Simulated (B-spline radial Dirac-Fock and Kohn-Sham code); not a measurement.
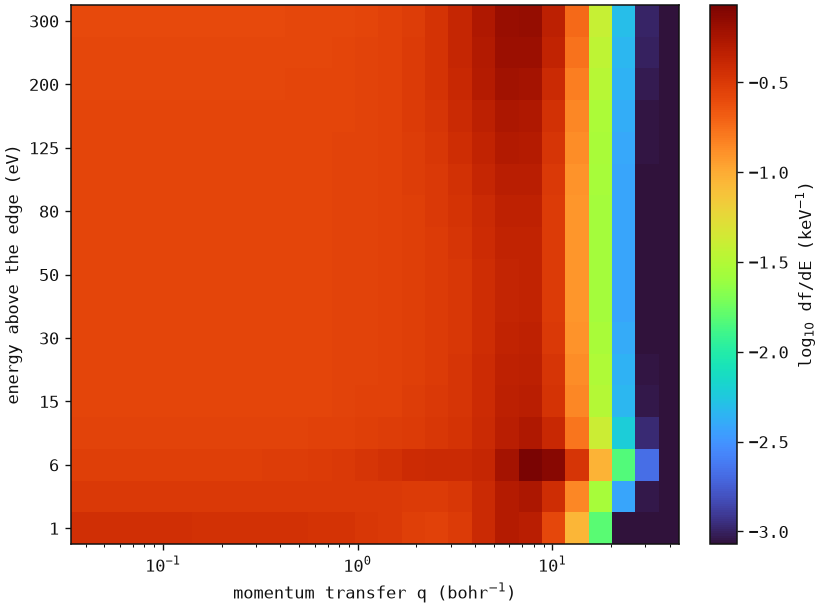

Figure. The generalised oscillator strength of one subshell against momentum transfer and energy above the edge (a Bethe surface; one row an energy, not to scale). System: neutral francium, N2 (4p1/2) edge at 980.0 eV. Level of theory: first Born approximation, a Dirac–Hartree–Slater potential with a Latter tail, continuum alone (no white lines); calculated with a B-spline radial atomic code.

At 125 eV above the edge the optical limit (small q) is 0.269 keV⁻¹; the strength rises to 0.513 keV⁻¹ at q ≈ 5.8 bohr⁻¹ and has dropped to half near q ≈ 11 bohr⁻¹. At 30 eV above the edge the optical limit is 0.270 keV⁻¹.
